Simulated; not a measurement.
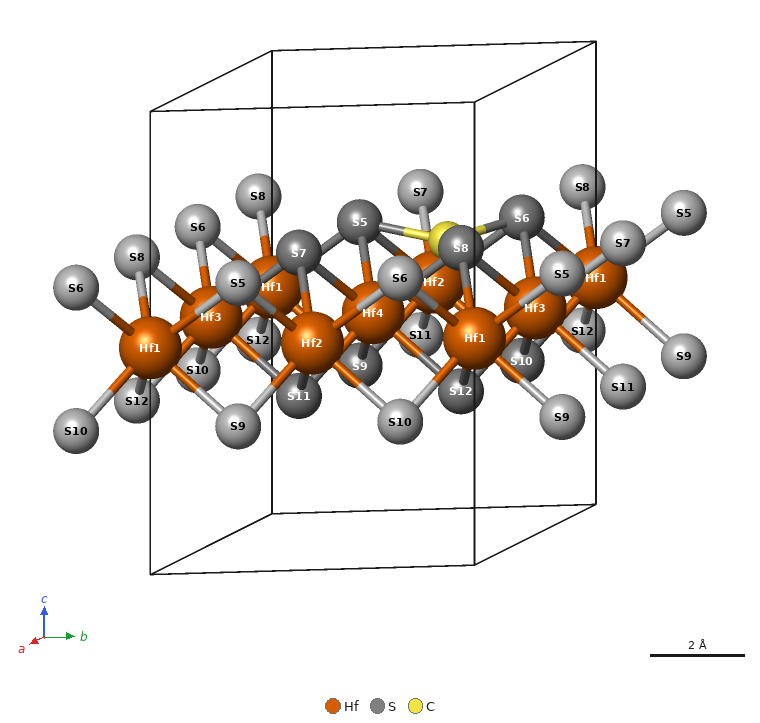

Figure 1. The starting structure (ball-and-stick view of the cell of the calculation, with the vacuum cut short, seen slightly off an axis; neighbours outside the cell are drawn fainter; atoms are numbered from 1 in the order of the input). An atom can appear more than once, as a periodic image.

Run report: Hf4CS8, geometry relaxation (part 1 of 4)

The run: geometry relaxation of Hf4CS8 (slab, 13 atoms in the cell). Method and program: DFT PBE+D3(BJ), scalar-relativistic, plane waves, PAW, PAW set soft_1, spin-polarised.

The input holds or restrains some coordinates. Forces given for the steps count only the free coordinates. Figures and captions count atoms from 1; the log counts them from 0 in places.

Input:
```yaml
crystal:
  lattice:
    - [7.025786096, -1.0e-10, 0.0]
    - [-3.5128930479, 6.0845092407, 0.0]
    - [0.0, 0.0, 18.6400024614]
  atoms:
    - { symbol: Hf, position: [0.0, 0.0, 0.2988197691] }
    - { symbol: Hf, position: [0.0, 0.5, 0.2988197691] }
    - { symbol: Hf, position: [0.5, 0.0, 0.2988197691] }
    - { symbol: Hf, position: [0.5, 0.5, 0.2988197691] }
    - { symbol: S, position: [0.1666666667, 0.3333333333, 0.3830472918] }
    - { symbol: S, position: [0.1666666667, 0.8333333333, 0.3830472918] }
    - { symbol: S, position: [0.6666666667, 0.3333333333, 0.3830472918] }
    - { symbol: S, position: [0.6666666667, 0.8333333333, 0.3830472918] }
    - { symbol: S, position: [0.1666666667, 0.3333333333, 0.2145922463] }
    - { symbol: S, position: [0.1666666667, 0.8333333333, 0.2145922463] }
    - { symbol: S, position: [0.6666666667, 0.3333333333, 0.2145922463] }
    - { symbol: S, position: [0.6666666667, 0.8333333333, 0.2145922463] }
    - { symbol: C, position: [0.3333333333, 0.6666666667, 0.3696527082], spin: 2.0 }
basis:
  ecutwfc: 420
kpoints:
  mp_grid: { grid: [6, 6, 1] }
hamiltonian:
  xc: pbe
  pseudopotentials: { kind: paw, paw: { folder: soft_1 } }
  dispersion: d3bj
scf:
  occupations: { method: gaussian, width: 0.05 }
output:
  forces: true
  eigenvalues: true
  populations: true
magnetization:
  spin_polarized: true
relax:
  adjacent_minimum: "off"
  f_tol: 0.025
  max_steps: 16
  constraints:
    - { sites: [0, 1, 2, 3, 4, 5, 6, 7, 8, 9, 10, 11] }
    - { sites: [12], fix: xy }
efield:
  axis: 3
  dipole_correction: true
  ramp_width: 0.04
```

Command:
```bash
dft run input.yaml --threads 2 --pin off --max-ram 6144MiB --backend cpu --events-out ev --progress --plain --runs-dir out
```

Output:
```
Engine: dft, aarch64-unknown-linux-gnu
Pseudopotentials: kind: paw
Pseudopotential: Hf, paw, valence charge 26, recommended cutoff 420 eV (normal), [file]
Pseudopotential: S, paw, valence charge 6, recommended cutoff 420 eV (normal), [file]
Pseudopotential: C, paw, valence charge 4, recommended cutoff 420 eV (normal), [file]
Functional definition: PBE
  parameter kappa = 0.804
  parameter beta = 0.06672455060314922
  exchange = pbe_x(kappa = kappa, mu = beta*pi^2/3)
  correlation = pbe_c(beta = beta)
Crystal: 13 atoms, lattice volume = 796.831 Å³
Basis set: ecut = 420 eV, 15537 PW (Γ), exchange–correlation on 96×96×250 points (8 copies of the dense FFT grid, shifted against one another)
Bands: 95, of which v1, the nominal top of the filled ones, is band 78 counted from 1 (77 counted from 0)
Symmetry: 6 space group operations
k-points: 7 of 36 (time reversal used)
Non-local potential: Hf, projectors of the file, l = 0: 3, l = 1: 2, l = 2: 2, l = 3: 3
Non-local potential: S, projectors of the file, l = 0: 2, l = 1: 2, l = 2: 1
Non-local potential: C, projectors of the file, l = 0: 2, l = 1: 2, l = 2: 1
PAW form: soft (Blöchl's): semilocal exchange-correlation on the pseudo side does not see the compensation charge
PAW one-centre angular grid: Hf, 590 points (default); XC on 64 Gauss nodes
PAW one-centre angular grid: S, 110 points (default); XC on 64 Gauss nodes
PAW one-centre angular grid: C, 110 points (default); XC on 64 Gauss nodes
Initial density: superposition of atomic densities (neutral atoms: chi_scale 0, normalization atom)
Starting moments: Σ|m| = 2 μB on 1 of 13 sites
Initial wavefunctions: pseudopotential atomic-orbital guess
Functional: x = pbe(κ = 0.804, μ = 0.2195149727645171), c = pbe(β = 0.06672455060314922)
SCF iter   1: F=—  HF=-70371.898010 eV  |F-HF|=—  |Δ(HF+E_count)|=         —  Δρ=1.63e-2 (↑1.54e-2 ↓1.63e-2)  dr2=1.08e1  dr2_m=4.35e-1  M=1.037 μB ∫|m|=1.106 μB  β_m=0.62  ethr=3.10e-3  p=0.000 e·Å  D=2.81e-6 V/Å  ΔV_dip=-0.00 eV  dr2_dipole=3.37e-1  V_vac-E_F(+/−)=6.18/6.18 eV  ⟨swp⟩=7.6  Hψ=6106  notcnv=0  defer=23
Mixer restart at iter 1: flushing history
efield: sawtooth ramp at fractional position 0.7788 (placed from the atoms, in the widest stretch of the axis that holds none; the zero of the levels goes with the place), width 0.0400; the density the first Hamiltonian is built on has a dipole p = 0.000 e·Å; the dipole correction subtracts the counter field D = 2.81e-6 V/Å, which shifts the + side's vacuum level by -0.00 eV against the − side's; the planar-averaged density in the ramp window peaks in size at 3.6e-6 e/Å³
preconditioner: auto → LDOS  [metal: Δε(μ)=0.036 eV  Ē_g=11.450 eV  σ=0.050 eV  W_gap=0.34  n_scr=126 (ndim 8)  ℏωp=14.6 eV  f_vac=0.647  D(μ)=7.43/eV (n_scr^D=36)]
spin=Collinear: LDOS preconditioning applied to the charge; magnetization (m = ρ↑ − ρ↓) channel mixes plain (no charge-response kernel on spin).
SCF iter   2: F=—  HF=-70370.879087 eV  |F-HF|=—  |Δ(HF+E_count)|=    1.02e0  Δρ=9.95e-3 (↑9.80e-3 ↓9.95e-3)  dr2=4.27e0  dr2_m=1.22e-1  M=0.941 μB ∫|m|=0.999 μB  β_m=1.00  ethr=3.10e-3  p=0.058 e·Å  D=1.32e-2 V/Å  ΔV_dip=-0.25 eV  dr2_dipole=1.35e-1  V_vac-E_F(+/−)=5.67/5.91 eV  ⟨swp⟩=2.5  Hψ=1964  notcnv=0  defer=155  κ⁻¹=1.0e0(r=1)
preconditioner: auto → Resta (q_TF=auto, 2.079 Å⁻¹)  ε∞=2.6  [insulator: Δε(μ)=0.062 eV  Ē_g=11.572 eV  σ=0.050 eV  W_gap=0.59  n_scr=126 (ndim 8)  ℏωp=14.6 eV  f_vac=0.650  D(μ)=6.35/eV (n_scr^D=24)  ε∞_Penn≈2.6  vacuum switching on, ρ_ref=9.7e-3 e/Å³]
spin=Collinear: Resta preconditioning applied to the charge; magnetization (m = ρ↑ − ρ↓) channel mixes plain (no charge-response kernel on spin).
density mixer auto → broyden: gapped, with many states about μ (density of states about μ 0.54 of a free-electron gas's, 126 screened modes)
SCF iter   3: F=—  HF=-70370.767866 eV  |F-HF|=—  |Δ(HF+E_count)|=   1.11e-1  Δρ=4.70e-3 (↑4.70e-3 ↓4.52e-3)  dr2=4.98e-1  dr2_m=2.89e-3  M=0.707 μB ∫|m|=0.826 μB  β_m=0.90  ethr=2.74e-3  p=0.164 e·Å  D=3.73e-2 V/Å  ΔV_dip=-0.70 eV  dr2_dipole=1.34e-2  V_vac-E_F(+/−)=5.18/5.88 eV  ⟨swp⟩=3.0  Hψ=2151  notcnv=0  defer=155  κ⁻¹=2.4e-2(r=2)
SCF iter   4: F=—  HF=-70370.779391 eV  |F-HF|=—  |Δ(HF+E_count)|=   1.15e-2  Δρ=2.86e-3 (↑2.71e-3 ↓2.86e-3)  dr2=1.82e-1  dr2_m=1.36e-3  M=0.663 μB ∫|m|=0.792 μB  β_m=1.00  ethr=3.19e-4  p=0.111 e·Å  D=2.52e-2 V/Å  ΔV_dip=-0.47 eV  dr2_dipole=6.20e-3  V_vac-E_F(+/−)=5.48/5.95 eV  ⟨swp⟩=3.6  Hψ=2414  notcnv=0  defer=154  κ⁻¹=1.7e-2(r=3)
SCF iter   5: F=—  HF=-70370.897096 eV  |F-HF|=—  |Δ(HF+E_count)|=         —  Δρ=1.89e-3 (↑1.59e-3 ↓1.89e-3)  dr2=6.65e-2  dr2_m=2.79e-3  M=0.463 μB ∫|m|=0.715 μB  β_m=1.00  ethr=1.16e-4  p=0.128 e·Å  D=2.91e-2 V/Å  ΔV_dip=-0.54 eV  dr2_dipole=7.91e-4  V_vac-E_F(+/−)=5.45/5.99 eV  ⟨swp⟩=2.4  Hψ=1973  notcnv=0  defer=154  κ⁻¹=1.7e-2(r=3)
SCF iter   6: F=—  HF=-70370.907838 eV  |F-HF|=—  |Δ(HF+E_count)|=   1.07e-2  Δρ=1.04e-3 (↑1.04e-3 ↓1.03e-3)  dr2=2.30e-2  dr2_m=6.80e-4  M=0.347 μB ∫|m|=0.714 μB  β_m=1.00  ethr=4.26e-5  p=0.123 e·Å  D=2.79e-2 V/Å  ΔV_dip=-0.52 eV  dr2_dipole=2.16e-4  V_vac-E_F(+/−)=5.44/5.96 eV  ⟨swp⟩=1.8  Hψ=1617  notcnv=0  defer=154  κ⁻¹=1.6e-3(r=4)
SCF iter   7: F=—  HF=-70370.910459 eV  |F-HF|=—  |Δ(HF+E_count)|=   2.62e-3  Δρ=3.73e-4 (↑3.73e-4 ↓3.01e-4)  dr2=2.14e-3  dr2_m=1.96e-4  M=0.150 μB ∫|m|=0.756 μB  β_m=0.73  ethr=1.47e-5  p=0.117 e·Å  D=2.66e-2 V/Å  ΔV_dip=-0.50 eV  dr2_dipole=5.59e-5  V_vac-E_F(+/−)=5.44/5.94 eV  ⟨swp⟩=2.4  Hψ=2278  notcnv=0  defer=154  κ⁻¹=9.5e-5(r=5)
SCF iter   8: F=—  HF=-70370.911260 eV  |F-HF|=—  |Δ(HF+E_count)|=   8.01e-4  Δρ=1.82e-4 (↑1.82e-4 ↓1.68e-4)  dr2=1.02e-3  dr2_m=8.06e-5  M=0.083 μB ∫|m|=0.808 μB  β_m=1.00  ethr=1.37e-6  p=0.120 e·Å  D=2.72e-2 V/Å  ΔV_dip=-0.51 eV  dr2_dipole=1.40e-4  V_vac-E_F(+/−)=5.43/5.94 eV  ⟨swp⟩=2.1  Hψ=2282  notcnv=0  defer=154  κ⁻¹=6.5e-5(r=6)
SCF iter   9: F=—  HF=-70370.911669 eV  |F-HF|=—  |Δ(HF+E_count)|=   4.09e-4  Δρ=1.80e-4 (↑1.13e-4 ↓1.80e-4)  dr2=2.52e-4  dr2_m=7.15e-5  M=0.050 μB ∫|m|=0.850 μB  β_m=1.00  ethr=6.51e-7  p=0.117 e·Å  D=2.66e-2 V/Å  ΔV_dip=-0.50 eV  dr2_dipole=2.02e-7  V_vac-E_F(+/−)=5.44/5.93 eV  ⟨swp⟩=2.0  Hψ=1915  notcnv=0  defer=154  κ⁻¹=1.8e-5(r=7)
SCF iter  10: F=—  HF=-70370.912300 eV  |F-HF|=—  |Δ(HF+E_count)|=   6.30e-4  Δρ=1.15e-4 (↑9.36e-5 ↓1.15e-4)  dr2=3.11e-5  dr2_m=7.00e-5  M=0.027 μB ∫|m|=0.925 μB  β_m=1.00  ethr=1.62e-7  p=0.117 e·Å  D=2.66e-2 V/Å  ΔV_dip=-0.50 eV  dr2_dipole=1.05e-7  V_vac-E_F(+/−)=5.44/5.94 eV  ⟨swp⟩=3.0  Hψ=2623  notcnv=0  defer=154  κ⁻¹=1.4e-6(r=8)
SCF iter  11: F=—  HF=-70370.912576 eV  |F-HF|=—  |Δ(HF+E_count)|=   2.76e-4  Δρ=1.02e-4 (↑7.54e-5 ↓1.02e-4)  dr2=3.21e-5  dr2_m=5.17e-5  M=0.027 μB ∫|m|=0.973 μB  β_m=1.00  ethr=1.99e-8  p=0.117 e·Å  D=2.66e-2 V/Å  ΔV_dip=-0.50 eV  dr2_dipole=2.67e-7  V_vac-E_F(+/−)=5.44/5.94 eV  ⟨swp⟩=3.6  Hψ=3347  notcnv=0  defer=154  κ⁻¹=4.1e-7(r=8)
SCF iter  12: F=—  HF=-70370.912722 eV  |F-HF|=—  |Δ(HF+E_count)|=   1.46e-4  Δρ=6.44e-5 (↑5.35e-5 ↓6.44e-5)  dr2=2.05e-5  dr2_m=2.10e-5  M=0.032 μB ∫|m|=1.014 μB  β_m=1.00  ethr=1.99e-8  p=0.117 e·Å  D=2.66e-2 V/Å  ΔV_dip=-0.50 eV  dr2_dipole=3.07e-7  V_vac-E_F(+/−)=5.44/5.94 eV  ⟨swp⟩=3.6  Hψ=3267  notcnv=0  defer=154  κ⁻¹=2.0e-5(r=8)
SCF iter  13: F=—  HF=-70370.912737 eV  |F-HF|=—  |Δ(HF+E_count)|=   1.57e-5  Δρ=2.12e-5 (↑2.12e-5 ↓2.03e-5)  dr2=4.58e-6  dr2_m=1.80e-6  M=0.035 μB ∫|m|=1.074 μB  β_m=1.00  ethr=1.31e-8  p=0.117 e·Å  D=2.66e-2 V/Å  ΔV_dip=-0.50 eV  dr2_dipole=2.59e-9  V_vac-E_F(+/−)=5.44/5.94 eV  ⟨swp⟩=4.0  Hψ=3673  notcnv=0  defer=154  κ⁻¹=2.4e-5(r=8)
SCF iter  14: F=—  HF=-70370.912741 eV  |F-HF|=—  |Δ(HF+E_count)|=   3.15e-6  Δρ=1.29e-5 (↑1.29e-5 ↓1.17e-5)  dr2=1.51e-6  dr2_m=6.53e-7  M=0.028 μB ∫|m|=1.057 μB  β_m=1.00  ethr=2.94e-9  p=0.117 e·Å  D=2.66e-2 V/Å  ΔV_dip=-0.50 eV  dr2_dipole=2.15e-9  V_vac-E_F(+/−)=5.44/5.94 eV  ⟨swp⟩=4.0  Hψ=3524  notcnv=0  defer=154  κ⁻¹=1.7e-5(r=8)
SCF iter  15: F=—  HF=-70370.912733 eV  |F-HF|=—  |Δ(HF+E_count)|=   7.31e-6  Δρ=9.12e-6 (↑6.94e-6 ↓9.12e-6)  dr2=2.41e-7  dr2_m=4.05e-7  M=0.027 μB ∫|m|=1.069 μB  β_m=1.00  ethr=9.70e-10  p=0.117 e·Å  D=2.66e-2 V/Å  ΔV_dip=-0.50 eV  dr2_dipole=1.23e-9  V_vac-E_F(+/−)=5.44/5.94 eV  ⟨swp⟩=3.9  Hψ=3351  notcnv=0  defer=154  κ⁻¹=5.7e-5(r=8)
SCF iter  16: F=—  HF=-70370.912735 eV  |F-HF|=—  |Δ(HF+E_count)|=   1.89e-6  Δρ=2.30e-6 (↑1.97e-6 ↓2.30e-6)  dr2=8.77e-8  dr2_m=7.09e-9  M=0.025 μB ∫|m|=1.064 μB  β_m=1.00  ethr=1.55e-10  p=0.117 e·Å  D=2.66e-2 V/Å  ΔV_dip=-0.50 eV  dr2_dipole=1.40e-11  V_vac-E_F(+/−)=5.44/5.94 eV  ⟨swp⟩=4.0  Hψ=3669  notcnv=0  defer=154  κ⁻¹=3.9e-5(r=8)
SCF iter  17: F=-70370.912735 eV  HF=-70370.912735 eV  |F-HF|=3.81e-8  |Δ(HF+E_count)|=   4.61e-8  Δρ=1.47e-6 (↑1.45e-6 ↓1.47e-6)  dr2=2.24e-8  dr2_m=9.61e-9  M=0.025 μB ∫|m|=1.065 μB  ethr=5.62e-11  p=0.117 e·Å  D=2.66e-2 V/Å  ΔV_dip=-0.50 eV  dr2_dipole=7.12e-11  V_vac-E_F(+/−)=5.44/5.94 eV  ⟨swp⟩=12.6  Hψ=6064  notcnv=0
SCF 1 converged in 17 iterations: F = -70370.912735 eV  dr2 = 2.24e-8
  greatest PAW one-centre occupation: 0.999 electrons in one spin orbital (limit 2), on the Hf atom at site 0 (counted from 0), in its partial waves of l = 0
relax step   1: F+E_penalty+E_count = -70370.91273512 eV  Δ(F+E_penalty+E_count) = +0.000e0 eV  max|allowed force component| = 6.382e-1 eV/Å  Δτ_max = 0.0000 Å  (17 SCF iters, dr2 threshold 1.56e-5 eV, accepted)
Initial density: handed on by an earlier stage of this run
Starting moments: Σ|m| = 2 μB on 1 of 13 sites; this step starts from the density that it was given
Initial wavefunctions: those handed on with the density
iter 1 solved again at ethr=2.26e-5 eV; its pass at ethr=3.10e-3 eV (dr2=3.53e-2 eV) is discarded
```

Run time: a run of the PBE+D3(BJ) relaxation behind this (13 atoms in its input) took 1.7 min of wall time on 2 threads of AMD EPYC 9R45 (Zen 5), with a peak memory of 1.8 GiB. The host was shared with other jobs. The program was a development build.
